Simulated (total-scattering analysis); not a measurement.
# Pair distribution function of disordered B₂O₃

Disordered B₂O₃ at 1950 K, in a periodic box of 70 atoms; ab initio molecular dynamics, DFT, PBE, plane waves, PAW, Nose-Hoover chain, no spin, fixed volume, run in the unnamed code. The density is 1.55 g/cm³, the mean pressure −2.3 GPa. All curves are averages over 0.8 ps. Such a short run of a small cell gives bond lengths well, but not slow rearrangements or the number of rare bonds. It starts from the last frame of a classical run.

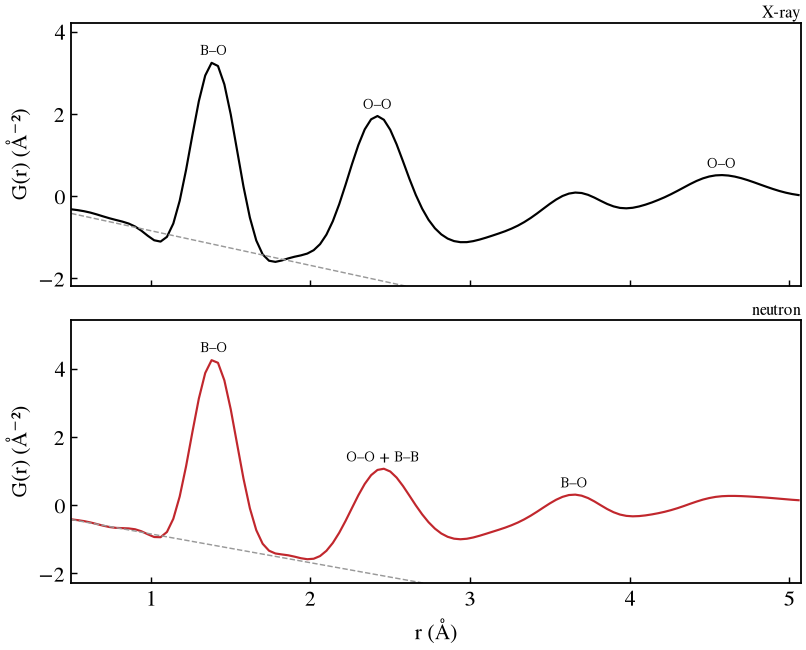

In the X-ray curve the peak at 1.39 Å comes mainly from B–O pairs, that at 2.42 Å from O–O pairs and that at 4.58 Å from O–O pairs. In the neutron curve the peak at 1.39 Å comes mainly from B–O pairs, that at 2.45 Å from O–O and B–B pairs together and that at 3.65 Å from B–O pairs. X-rays bring out O–O (50 % of their weight at Q = 0, 32 % for neutrons), neutrons B–B (19 % against 9 %). For neutrons the sample is taken to hold ¹¹B alone, not the natural mixture. The dashed line is −4πρ₀r, with 0.0670 atoms per Å³; G(r) runs along it at small r, where there are no pairs. The curves include the broadening of a measurement up to Q = 20 Å⁻¹ with a Lorch window.

Unless a measurement is named, the values are calculated.

Run time: 77 min on 4 threads of Arm Neoverse V1, shared host (unnamed code, dynamics of 1058 steps, PBE, B2O3, 70 atoms, k-mesh 1×1×1, cutoff 420 eV).
